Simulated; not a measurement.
# Molecular dynamics, with input and output: SiNH3OF2 (part 1 of 4)

SiNH3OF2, computed with RKS PBE-D4/6-31G.

It belongs to a series of runs on one base structure; here: dynamics from the start. Figures and captions count atoms from 1; the log counts them from 0 in places.

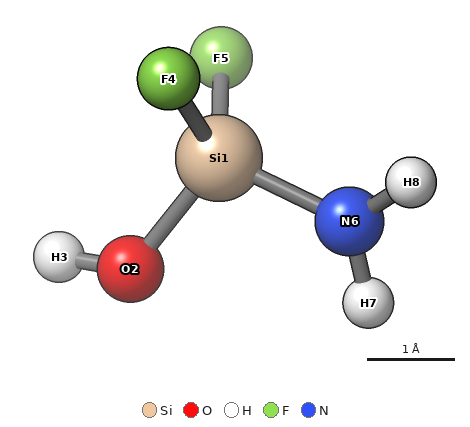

*The starting structure (ball-and-stick view, seen at a tilt; atoms are numbered from 1 in the order of the input).*

The input:
```yaml
crystal:
  periodic: [false, false, false]
  atoms:
    - { symbol: Si, position_ang: [-0.176169, -0.147541, 0.006011] }
    - { symbol: O, position_ang: [-0.394906, -0.36724, 1.678226] }
    - { symbol: H, position_ang: [-0.351246, 0.369556, 2.320374] }
    - { symbol: F, position_ang: [1.431867, 0.086437, -0.463843] }
    - { symbol: F, position_ang: [-0.881808, 1.330792, -0.436758] }
    - { symbol: "N", position_ang: [-0.816343, -1.560092, -0.734962] }
    - { symbol: H, position_ang: [-1.449674, -2.165372, -0.223108] }
    - { symbol: H, position_ang: [-0.592021, -1.851439, -1.67924] }
basis:
  gaussian: { orbitals: "6-31G" }
hamiltonian:
  xc: pbe
  dispersion: d4
md:
  timestep: 0.5
  n_steps: 250
  ensemble: nve
  temperature: 300.0
  initial_velocities: maxwell_boltzmann
  seed: 775525
```

Hardware: 1 thread of AMD EPYC (Zen 3), 32 GiB of memory available, shared host.

Launch command:
```bash
dft run input.yaml --threads 1 --pin off --max-ram 2048MiB --backend cpu --events-out ev --progress --plain --runs-dir out
```

The program's output:
```
Engine: dft, x86_64-unknown-linux-gnu
Functional definition: PBE
  parameter kappa = 0.804
  parameter beta = 0.06672455060314922
  exchange = pbe_x(kappa = kappa, mu = beta*pi^2/3)
  correlation = pbe_c(beta = beta)
670 factors; integrals over basis functions are off by at most 1.6e-4 eV
mean field evaluation 1: about -16871.4592 eV, gradient 8.6e1 eV
mean field evaluation 2: about -16837.4931 eV, gradient 1.5e2 eV
mean field evaluation 4: about -16884.7949 eV, gradient 1.1e1 eV
mean field evaluation 8: about -16884.9670 eV, gradient 2.4e-1 eV
mean field evaluation 16: about -16884.9671 eV, gradient 7.5e-6 eV
mean field -16884.96714730 eV, -620.5110976214 hartree, gradient 7.5e-6 eV, S^2 0.000000; 0 other end points of the search recorded, 0 dependent functions left out
the calculation of the forces begins
reference -16884.96718169 eV, -620.5110988855 hartree; 25, 25 occupied and 30, 30 virtual orbitals, 670 factors
md step     0: t =     0.00 fs  T =   300.0 K  F+E_penalty+E_count = -16885.11489820 eV  E_kin = 0.232668 eV  conserved = -16884.88223020 eV  (25 SCF iters)
these checks for a lower state are left out or cut short: starts, cluster_reference, orbital_swaps, neighbouring_geometries, increment
670 factors; integrals over basis functions are off by at most 1.6e-4 eV
mean field -16884.96223060 eV, -620.5109169359 hartree, gradient 1.8e-5 eV, S^2 0.000000; 0 other end points of the search recorded, 0 dependent functions left out
the calculation of the forces begins
reference -16884.96226498 eV, -620.5109181995 hartree; 25, 25 occupied and 30, 30 virtual orbitals, 670 factors
md step     1: t =     0.50 fs  T =   293.9 K  F+E_penalty+E_count = -16885.11001478 eV  E_kin = 0.227900 eV  conserved = -16884.88211501 eV  (27 SCF iters)
[... from here on the SCF iterations and repeated set-up lines of each step are left out, up to the last step ...]
md step     2: t =     1.00 fs  T =   278.6 K  F+E_penalty+E_count = -16885.09784759 eV  E_kin = 0.216049 eV  conserved = -16884.88179814 eV  (28 SCF iters)
md step     3: t =     1.50 fs  T =   260.3 K  F+E_penalty+E_count = -16885.08331355 eV  E_kin = 0.201886 eV  conserved = -16884.88142724 eV  (27 SCF iters)
md step     4: t =     2.00 fs  T =   246.1 K  F+E_penalty+E_count = -16885.07209836 eV  E_kin = 0.190893 eV  conserved = -16884.88120510 eV  (22 SCF iters)
md step     5: t =     2.50 fs  T =   240.3 K  F+E_penalty+E_count = -16885.06759729 eV  E_kin = 0.186342 eV  conserved = -16884.88125526 eV  (23 SCF iters)
md step     6: t =     3.00 fs  T =   241.8 K  F+E_penalty+E_count = -16885.06907243 eV  E_kin = 0.187543 eV  conserved = -16884.88152974 eV  (22 SCF iters)
md step     7: t =     3.50 fs  T =   245.6 K  F+E_penalty+E_count = -16885.07235347 eV  E_kin = 0.190504 eV  conserved = -16884.88184937 eV  (28 SCF iters)
md step     8: t =     4.00 fs  T =   245.6 K  F+E_penalty+E_count = -16885.07251014 eV  E_kin = 0.190475 eV  conserved = -16884.88203493 eV  (28 SCF iters)
md step     9: t =     4.50 fs  T =   238.0 K  F+E_penalty+E_count = -16885.06659041 eV  E_kin = 0.184581 eV  conserved = -16884.88200959 eV  (28 SCF iters)
md step    10: t =     5.00 fs  T =   223.1 K  F+E_penalty+E_count = -16885.05486801 eV  E_kin = 0.173057 eV  conserved = -16884.88181102 eV  (27 SCF iters)
md step    11: t =     5.50 fs  T =   204.8 K  F+E_penalty+E_count = -16885.04034302 eV  E_kin = 0.158802 eV  conserved = -16884.88154067 eV  (28 SCF iters)
md step    12: t =     6.00 fs  T =   188.1 K  F+E_penalty+E_count = -16885.02720376 eV  E_kin = 0.145897 eV  conserved = -16884.88130648 eV  (23 SCF iters)
md step    13: t =     6.50 fs  T =   177.9 K  F+E_penalty+E_count = -16885.01912468 eV  E_kin = 0.137937 eV  conserved = -16884.88118783 eV  (23 SCF iters)
md step    14: t =     7.00 fs  T =   176.3 K  F+E_penalty+E_count = -16885.01797991 eV  E_kin = 0.136757 eV  conserved = -16884.88122242 eV  (22 SCF iters)
md step    15: t =     7.50 fs  T =   182.9 K  F+E_penalty+E_count = -16885.02322370 eV  E_kin = 0.141821 eV  conserved = -16884.88140319 eV  (23 SCF iters)
md step    16: t =     8.00 fs  T =   193.8 K  F+E_penalty+E_count = -16885.03200641 eV  E_kin = 0.150328 eV  conserved = -16884.88167876 eV  (23 SCF iters)
md step    17: t =     8.50 fs  T =   203.8 K  F+E_penalty+E_count = -16885.04001572 eV  E_kin = 0.158057 eV  conserved = -16884.88195866 eV  (28 SCF iters)
md step    18: t =     9.00 fs  T =   207.3 K  F+E_penalty+E_count = -16885.04293501 eV  E_kin = 0.160804 eV  conserved = -16884.88213105 eV  (28 SCF iters)
md step    19: t =     9.50 fs  T =   201.3 K  F+E_penalty+E_count = -16885.03819206 eV  E_kin = 0.156088 eV  conserved = -16884.88210446 eV  (26 SCF iters)
md step    20: t =    10.00 fs  T =   186.3 K  F+E_penalty+E_count = -16885.02633112 eV  E_kin = 0.144466 eV  conserved = -16884.88186524 eV  (27 SCF iters)
md step    21: t =    10.50 fs  T =   167.1 K  F+E_penalty+E_count = -16885.01114003 eV  E_kin = 0.129623 eV  conserved = -16884.88151718 eV  (28 SCF iters)
md step    22: t =    11.00 fs  T =   150.6 K  F+E_penalty+E_count = -16884.99800890 eV  E_kin = 0.116763 eV  conserved = -16884.88124637 eV  (22 SCF iters)
md step    23: t =    11.50 fs  T =   141.7 K  F+E_penalty+E_count = -16884.99109089 eV  E_kin = 0.109881 eV  conserved = -16884.88120952 eV  (22 SCF iters)
md step    24: t =    12.00 fs  T =   141.2 K  F+E_penalty+E_count = -16884.99095471 eV  E_kin = 0.109535 eV  conserved = -16884.88142014 eV  (22 SCF iters)
md step    25: t =    12.50 fs  T =   145.2 K  F+E_penalty+E_count = -16884.99437895 eV  E_kin = 0.112639 eV  conserved = -16884.88174015 eV  (23 SCF iters)
md step    26: t =    13.00 fs  T =   147.5 K  F+E_penalty+E_count = -16884.99641159 eV  E_kin = 0.114428 eV  conserved = -16884.88198378 eV  (28 SCF iters)
md step    27: t =    13.50 fs  T =   143.3 K  F+E_penalty+E_count = -16884.99318936 eV  E_kin = 0.111154 eV  conserved = -16884.88203501 eV  (28 SCF iters)
md step    28: t =    14.00 fs  T =   131.4 K  F+E_penalty+E_count = -16884.98376628 eV  E_kin = 0.101874 eV  conserved = -16884.88189231 eV  (27 SCF iters)
md step    29: t =    14.50 fs  T =   114.2 K  F+E_penalty+E_count = -16884.97022975 eV  E_kin = 0.088594 eV  conserved = -16884.88163595 eV  (28 SCF iters)
md step    30: t =    15.00 fs  T =    96.9 K  F+E_penalty+E_count = -16884.95650968 eV  E_kin = 0.075137 eV  conserved = -16884.88137296 eV  (22 SCF iters)
md step    31: t =    15.50 fs  T =    84.5 K  F+E_penalty+E_count = -16884.94671062 eV  E_kin = 0.065517 eV  conserved = -16884.88119386 eV  (22 SCF iters)
md step    32: t =    16.00 fs  T =    80.6 K  F+E_penalty+E_count = -16884.94365056 eV  E_kin = 0.062496 eV  conserved = -16884.88115411 eV  (22 SCF iters)
md step    33: t =    16.50 fs  T =    86.0 K  F+E_penalty+E_count = -16884.94795796 eV  E_kin = 0.066691 eV  conserved = -16884.88126648 eV  (22 SCF iters)
md step    34: t =    17.00 fs  T =    98.5 K  F+E_penalty+E_count = -16884.95786257 eV  E_kin = 0.076363 eV  conserved = -16884.88149968 eV  (23 SCF iters)
md step    35: t =    17.50 fs  T =   113.4 K  F+E_penalty+E_count = -16884.96970865 eV  E_kin = 0.087928 eV  conserved = -16884.88178069 eV  (28 SCF iters)
md step    36: t =    18.00 fs  T =   125.2 K  F+E_penalty+E_count = -16884.97914159 eV  E_kin = 0.097136 eV  conserved = -16884.88200524 eV  (28 SCF iters)
md step    37: t =    18.50 fs  T =   129.8 K  F+E_penalty+E_count = -16884.98275310 eV  E_kin = 0.100683 eV  conserved = -16884.88207032 eV  (28 SCF iters)
md step    38: t =    19.00 fs  T =   126.0 K  F+E_penalty+E_count = -16884.97965375 eV  E_kin = 0.097726 eV  conserved = -16884.88192767 eV  (28 SCF iters)
md step    39: t =    19.50 fs  T =   116.7 K  F+E_penalty+E_count = -16884.97214684 eV  E_kin = 0.090512 eV  conserved = -16884.88163504 eV  (28 SCF iters)
md step    40: t =    20.00 fs  T =   107.6 K  F+E_penalty+E_count = -16884.96477615 eV  E_kin = 0.083424 eV  conserved = -16884.88135227 eV  (26 SCF iters)
md step    41: t =    20.50 fs  T =   103.9 K  F+E_penalty+E_count = -16884.96186638 eV  E_kin = 0.080612 eV  conserved = -16884.88125482 eV  (21 SCF iters)
md step    42: t =    21.00 fs  T =   107.7 K  F+E_penalty+E_count = -16884.96489891 eV  E_kin = 0.083491 eV  conserved = -16884.88140785 eV  (22 SCF iters)
md step    43: t =    21.50 fs  T =   115.8 K  F+E_penalty+E_count = -16884.97154556 eV  E_kin = 0.089829 eV  conserved = -16884.88171623 eV  (22 SCF iters)
md step    44: t =    22.00 fs  T =   122.6 K  F+E_penalty+E_count = -16884.97708212 eV  E_kin = 0.095084 eV  conserved = -16884.88199810 eV  (29 SCF iters)
md step    45: t =    22.50 fs  T =   122.5 K  F+E_penalty+E_count = -16884.97712261 eV  E_kin = 0.095013 eV  conserved = -16884.88210945 eV  (29 SCF iters)
md step    46: t =    23.00 fs  T =   113.2 K  F+E_penalty+E_count = -16884.96984575 eV  E_kin = 0.087831 eV  conserved = -16884.88201486 eV  (29 SCF iters)
md step    47: t =    23.50 fs  T =    96.5 K  F+E_penalty+E_count = -16884.95661483 eV  E_kin = 0.074840 eV  conserved = -16884.88177485 eV  (28 SCF iters)
md step    48: t =    24.00 fs  T =    76.9 K  F+E_penalty+E_count = -16884.94110356 eV  E_kin = 0.059610 eV  conserved = -16884.88149396 eV  (22 SCF iters)
md step    49: t =    24.50 fs  T =    59.9 K  F+E_penalty+E_count = -16884.92769228 eV  E_kin = 0.046422 eV  conserved = -16884.88127046 eV  (22 SCF iters)
md step    50: t =    25.00 fs  T =    49.9 K  F+E_penalty+E_count = -16884.91989320 eV  E_kin = 0.038720 eV  conserved = -16884.88117319 eV  (21 SCF iters)
md step    51: t =    25.50 fs  T =    49.0 K  F+E_penalty+E_count = -16884.91924096 eV  E_kin = 0.038011 eV  conserved = -16884.88122954 eV  (22 SCF iters)
md step    52: t =    26.00 fs  T =    56.0 K  F+E_penalty+E_count = -16884.92485053 eV  E_kin = 0.043428 eV  conserved = -16884.88142209 eV  (22 SCF iters)
md step    53: t =    26.50 fs  T =    67.1 K  F+E_penalty+E_count = -16884.93371371 eV  E_kin = 0.052026 eV  conserved = -16884.88168800 eV  (22 SCF iters)
md step    54: t =    27.00 fs  T =    77.1 K  F+E_penalty+E_count = -16884.94173183 eV  E_kin = 0.059807 eV  conserved = -16884.88192483 eV  (29 SCF iters)
md step    55: t =    27.50 fs  T =    81.6 K  F+E_penalty+E_count = -16884.94533332 eV  E_kin = 0.063312 eV  conserved = -16884.88202100 eV  (29 SCF iters)
md step    56: t =    28.00 fs  T =    79.0 K  F+E_penalty+E_count = -16884.94319192 eV  E_kin = 0.061284 eV  conserved = -16884.88190815 eV  (28 SCF iters)
md step    57: t =    28.50 fs  T =    71.7 K  F+E_penalty+E_count = -16884.93720610 eV  E_kin = 0.055584 eV  conserved = -16884.88162209 eV  (28 SCF iters)
md step    58: t =    29.00 fs  T =    65.2 K  F+E_penalty+E_count = -16884.93185926 eV  E_kin = 0.050543 eV  conserved = -16884.88131661 eV  (23 SCF iters)
md step    59: t =    29.50 fs  T =    65.3 K  F+E_penalty+E_count = -16884.93183587 eV  E_kin = 0.050650 eV  conserved = -16884.88118548 eV  (21 SCF iters)
md step    60: t =    30.00 fs  T =    74.5 K  F+E_penalty+E_count = -16884.93911982 eV  E_kin = 0.057796 eV  conserved = -16884.88132344 eV  (22 SCF iters)
md step    61: t =    30.50 fs  T =    90.2 K  F+E_penalty+E_count = -16884.95158811 eV  E_kin = 0.069936 eV  conserved = -16884.88165211 eV  (22 SCF iters)
md step    62: t =    31.00 fs  T =   106.0 K  F+E_penalty+E_count = -16884.96417964 eV  E_kin = 0.082198 eV  conserved = -16884.88198122 eV  (25 SCF iters)
md step    63: t =    31.50 fs  T =   115.5 K  F+E_penalty+E_count = -16884.97175413 eV  E_kin = 0.089610 eV  conserved = -16884.88214451 eV  (28 SCF iters)
md step    64: t =    32.00 fs  T =   115.5 K  F+E_penalty+E_count = -16884.97165607 eV  E_kin = 0.089568 eV  conserved = -16884.88208802 eV  (28 SCF iters)
md step    65: t =    32.50 fs  T =   106.7 K  F+E_penalty+E_count = -16884.96462219 eV  E_kin = 0.082756 eV  conserved = -16884.88186626 eV  (27 SCF iters)
md step    66: t =    33.00 fs  T =    93.4 K  F+E_penalty+E_count = -16884.95401521 eV  E_kin = 0.072430 eV  conserved = -16884.88158560 eV  (22 SCF iters)
md step    67: t =    33.50 fs  T =    81.0 K  F+E_penalty+E_count = -16884.94419055 eV  E_kin = 0.062840 eV  conserved = -16884.88135089 eV  (22 SCF iters)
md step    68: t =    34.00 fs  T =    74.3 K  F+E_penalty+E_count = -16884.93883028 eV  E_kin = 0.057594 eV  conserved = -16884.88123594 eV  (22 SCF iters)
md step    69: t =    34.50 fs  T =    75.4 K  F+E_penalty+E_count = -16884.93974642 eV  E_kin = 0.058474 eV  conserved = -16884.88127289 eV  (22 SCF iters)
md step    70: t =    35.00 fs  T =    83.7 K  F+E_penalty+E_count = -16884.94636027 eV  E_kin = 0.064913 eV  conserved = -16884.88144736 eV  (21 SCF iters)
md step    71: t =    35.50 fs  T =    95.7 K  F+E_penalty+E_count = -16884.95593464 eV  E_kin = 0.074234 eV  conserved = -16884.88170035 eV  (22 SCF iters)
md step    72: t =    36.00 fs  T =   106.5 K  F+E_penalty+E_count = -16884.96455005 eV  E_kin = 0.082618 eV  conserved = -16884.88193200 eV  (28 SCF iters)
md step    73: t =    36.50 fs  T =   111.7 K  F+E_penalty+E_count = -16884.96869199 eV  E_kin = 0.086662 eV  conserved = -16884.88202950 eV  (28 SCF iters)
md step    74: t =    37.00 fs  T =   109.7 K  F+E_penalty+E_count = -16884.96698787 eV  E_kin = 0.085068 eV  conserved = -16884.88192036 eV  (28 SCF iters)
md step    75: t =    37.50 fs  T =   102.7 K  F+E_penalty+E_count = -16884.96126006 eV  E_kin = 0.079627 eV  conserved = -16884.88163352 eV  (28 SCF iters)
md step    76: t =    38.00 fs  T =    96.3 K  F+E_penalty+E_count = -16884.95599847 eV  E_kin = 0.074682 eV  conserved = -16884.88131650 eV  (22 SCF iters)
md step    77: t =    38.50 fs  T =    96.6 K  F+E_penalty+E_count = -16884.95607301 eV  E_kin = 0.074913 eV  conserved = -16884.88116043 eV  (21 SCF iters)
md step    78: t =    39.00 fs  T =   106.5 K  F+E_penalty+E_count = -16884.96385226 eV  E_kin = 0.082585 eV  conserved = -16884.88126697 eV  (22 SCF iters)
md step    79: t =    39.50 fs  T =   123.9 K  F+E_penalty+E_count = -16884.97769331 eV  E_kin = 0.096123 eV  conserved = -16884.88156982 eV  (21 SCF iters)
md step    80: t =    40.00 fs  T =   143.2 K  F+E_penalty+E_count = -16884.99291771 eV  E_kin = 0.111025 eV  conserved = -16884.88189242 eV  (28 SCF iters)
md step    81: t =    40.50 fs  T =   157.8 K  F+E_penalty+E_count = -16885.00446515 eV  E_kin = 0.122390 eV  conserved = -16884.88207492 eV  (27 SCF iters)
md step    82: t =    41.00 fs  T =   164.1 K  F+E_penalty+E_count = -16885.00935252 eV  E_kin = 0.127292 eV  conserved = -16884.88206021 eV  (28 SCF iters)
md step    83: t =    41.50 fs  T =   162.1 K  F+E_penalty+E_count = -16885.00763671 eV  E_kin = 0.125746 eV  conserved = -16884.88189112 eV  (26 SCF iters)
md step    84: t =    42.00 fs  T =   155.0 K  F+E_penalty+E_count = -16885.00184821 eV  E_kin = 0.120192 eV  conserved = -16884.88165626 eV  (28 SCF iters)
md step    85: t =    42.50 fs  T =   147.2 K  F+E_penalty+E_count = -16884.99562786 eV  E_kin = 0.114182 eV  conserved = -16884.88144612 eV  (22 SCF iters)
md step    86: t =    43.00 fs  T =   143.1 K  F+E_penalty+E_count = -16884.99228504 eV  E_kin = 0.110957 eV  conserved = -16884.88132760 eV  (21 SCF iters)
md step    87: t =    43.50 fs  T =   144.9 K  F+E_penalty+E_count = -16884.99370472 eV  E_kin = 0.112369 eV  conserved = -16884.88133523 eV  (22 SCF iters)
md step    88: t =    44.00 fs  T =   152.6 K  F+E_penalty+E_count = -16884.99978228 eV  E_kin = 0.118316 eV  conserved = -16884.88146633 eV  (22 SCF iters)
md step    89: t =    44.50 fs  T =   163.5 K  F+E_penalty+E_count = -16885.00847583 eV  E_kin = 0.126798 eV  conserved = -16884.88167735 eV  (23 SCF iters)
md step    90: t =    45.00 fs  T =   173.6 K  F+E_penalty+E_count = -16885.01652655 eV  E_kin = 0.134641 eV  conserved = -16884.88188559 eV  (27 SCF iters)
md step    91: t =    45.50 fs  T =   179.0 K  F+E_penalty+E_count = -16885.02077981 eV  E_kin = 0.138790 eV  conserved = -16884.88198972 eV  (28 SCF iters)
md step    92: t =    46.00 fs  T =   177.7 K  F+E_penalty+E_count = -16885.01975406 eV  E_kin = 0.137839 eV  conserved = -16884.88191499 eV  (27 SCF iters)
md step    93: t =    46.50 fs  T =   171.6 K  F+E_penalty+E_count = -16885.01473903 eV  E_kin = 0.133068 eV  conserved = -16884.88167068 eV  (28 SCF iters)
md step    94: t =    47.00 fs  T =   165.3 K  F+E_penalty+E_count = -16885.00957843 eV  E_kin = 0.128204 eV  conserved = -16884.88137429 eV  (23 SCF iters)
md step    95: t =    47.50 fs  T =   164.6 K  F+E_penalty+E_count = -16885.00884008 eV  E_kin = 0.127644 eV  conserved = -16884.88119616 eV  (21 SCF iters)
md step    96: t =    48.00 fs  T =   172.8 K  F+E_penalty+E_count = -16885.01524547 eV  E_kin = 0.134002 eV  conserved = -16884.88124375 eV  (21 SCF iters)
md step    97: t =    48.50 fs  T =   189.0 K  F+E_penalty+E_count = -16885.02806168 eV  E_kin = 0.146579 eV  conserved = -16884.88148271 eV  (22 SCF iters)
md step    98: t =    49.00 fs  T =   208.7 K  F+E_penalty+E_count = -16885.04359717 eV  E_kin = 0.161826 eV  conserved = -16884.88177155 eV  (23 SCF iters)
md step    99: t =    49.50 fs  T =   226.1 K  F+E_penalty+E_count = -16885.05732337 eV  E_kin = 0.175357 eV  conserved = -16884.88196673 eV  (28 SCF iters)
md step   100: t =    50.00 fs  T =   237.3 K  F+E_penalty+E_count = -16885.06608067 eV  E_kin = 0.184077 eV  conserved = -16884.88200333 eV  (28 SCF iters)
md step   101: t =    50.50 fs  T =   241.4 K  F+E_penalty+E_count = -16885.06915135 eV  E_kin = 0.187251 eV  conserved = -16884.88190004 eV  (28 SCF iters)
md step   102: t =    51.00 fs  T =   240.2 K  F+E_penalty+E_count = -16885.06803657 eV  E_kin = 0.186314 eV  conserved = -16884.88172279 eV  (28 SCF iters)
md step   103: t =    51.50 fs  T =   237.1 K  F+E_penalty+E_count = -16885.06545916 eV  E_kin = 0.183913 eV  conserved = -16884.88154653 eV  (23 SCF iters)
md step   104: t =    52.00 fs  T =   235.6 K  F+E_penalty+E_count = -16885.06418295 eV  E_kin = 0.182751 eV  conserved = -16884.88143189 eV  (23 SCF iters)
md step   105: t =    52.50 fs  T =   238.0 K  F+E_penalty+E_count = -16885.06602018 eV  E_kin = 0.184602 eV  conserved = -16884.88141821 eV  (26 SCF iters)
md step   106: t =    53.00 fs  T =   244.6 K  F+E_penalty+E_count = -16885.07119840 eV  E_kin = 0.189684 eV  conserved = -16884.88151486 eV  (23 SCF iters)
md step   107: t =    53.50 fs  T =   253.4 K  F+E_penalty+E_count = -16885.07821605 eV  E_kin = 0.196521 eV  conserved = -16884.88169504 eV  (27 SCF iters)
md step   108: t =    54.00 fs  T =   261.0 K  F+E_penalty+E_count = -16885.08428854 eV  E_kin = 0.202394 eV  conserved = -16884.88189466 eV  (28 SCF iters)
md step   109: t =    54.50 fs  T =   263.5 K  F+E_penalty+E_count = -16885.08639255 eV  E_kin = 0.204370 eV  conserved = -16884.88202222 eV  (28 SCF iters)
md step   110: t =    55.00 fs  T =   258.8 K  F+E_penalty+E_count = -16885.08268362 eV  E_kin = 0.200686 eV  conserved = -16884.88199753 eV  (27 SCF iters)
md step   111: t =    55.50 fs  T =   247.4 K  F+E_penalty+E_count = -16885.07368825 eV  E_kin = 0.191883 eV  conserved = -16884.88180488 eV  (28 SCF iters)
md step   112: t =    56.00 fs  T =   233.3 K  F+E_penalty+E_count = -16885.06247070 eV  E_kin = 0.180942 eV  conserved = -16884.88152894 eV  (27 SCF iters)
md step   113: t =    56.50 fs  T =   221.8 K  F+E_penalty+E_count = -16885.05330464 eV  E_kin = 0.171985 eV  conserved = -16884.88131997 eV  (23 SCF iters)
md step   114: t =    57.00 fs  T =   216.7 K  F+E_penalty+E_count = -16885.04939058 eV  E_kin = 0.168094 eV  conserved = -16884.88129614 eV  (21 SCF iters)
md step   115: t =    57.50 fs  T =   218.7 K  F+E_penalty+E_count = -16885.05108502 eV  E_kin = 0.169628 eV  conserved = -16884.88145688 eV  (22 SCF iters)
md step   116: t =    58.00 fs  T =   224.6 K  F+E_penalty+E_count = -16885.05590400 eV  E_kin = 0.174214 eV  conserved = -16884.88169011 eV  (23 SCF iters)
md step   117: t =    58.50 fs  T =   229.9 K  F+E_penalty+E_count = -16885.06018806 eV  E_kin = 0.178324 eV  conserved = -16884.88186413 eV  (27 SCF iters)
md step   118: t =    59.00 fs  T =   231.1 K  F+E_penalty+E_count = -16885.06110937 eV  E_kin = 0.179199 eV  conserved = -16884.88191055 eV  (28 SCF iters)
md step   119: t =    59.50 fs  T =   226.9 K  F+E_penalty+E_count = -16885.05778472 eV  E_kin = 0.175946 eV  conserved = -16884.88183845 eV  (28 SCF iters)
```

Run time: the PBE-D4/6-31G dynamics run behind this (8 atoms in its input) took 12 min on one thread of AMD EPYC 7R43 (Zen 3). The machine was shared with other jobs. The program was a development build.
